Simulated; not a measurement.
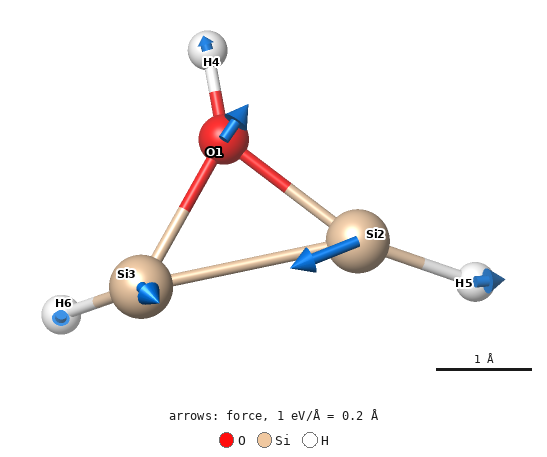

Starting geometry of Si2H3O (charge +1) with the computed forces as blue arrows. Style: ball-and-stick. Shown face on.

It is one of the separated reactants of a reaction.

These are results of an electronic-structure code, RKS PBE-D4/def2-SVP, not measurements.

Input file:
```yaml
crystal:
  periodic: [false, false, false]
  atoms:
    - {symbol: O, position_ang: [-0.690847, -0.628336, -0.248395]}
    - {symbol: Si, position_ang: [0.263816, -1.740718, 0.759368]}
    - {symbol: Si, position_ang: [0.631176, 0.513163, 0.247381]}
    - {symbol: H, position_ang: [-1.503775, -0.660879, -0.777838]}
    - {symbol: H, position_ang: [0.257248, -2.718394, 1.789177]}
    - {symbol: H, position_ang: [-0.016916, 1.594917, 1.012793]}
basis:
  gaussian: {orbitals: def2-SVP}
total_charge: 1
hamiltonian: {xc: pbe, dispersion: d4}
relax: {f_tol: 0.03, max_steps: 250}
```

Launched with:
```bash
dft run in.yaml --threads 2 --pin off --events-out ev --progress --plain --max-ram 4352MiB
```

Is this structure relaxed? If not, where do the atoms go?

Answer. It isn't relaxed: the largest force vector, on Si2, is 3.93 eV/Å. The final displacements have little in common with the starting forces (cosine between the two patterns 0.15). H6 moves most after the best rigid fit: 1.24 Å. By element the largest moves are H 1.24 Å, Si 0.63 Å, O 0.36 Å. Near-neighbour distances that change, for instance: Si2–H6 3.357 → 1.760 Å, Si3–H6 1.475 → 1.754 Å, O1–Si3 1.816 → 2.016 Å, Si2–H5 1.420 → 1.505 Å. Among the angles between lasting bonds that change: Si2–Si3–H6 121.6° → 50.1°, O1–Si2–H5 147.0° → 108.4°, O1–Si3–H6 106.4° → 78.5°. After 22 geometry steps the energy has fallen by 53.9 kcal/mol. Largest force component: 3.6 eV/Å at the start, 0.02 eV/Å at the end. Cost: 32 s on 2 threads of Intel Xeon Platinum 8259CL @ 2.50GHz (shared host).
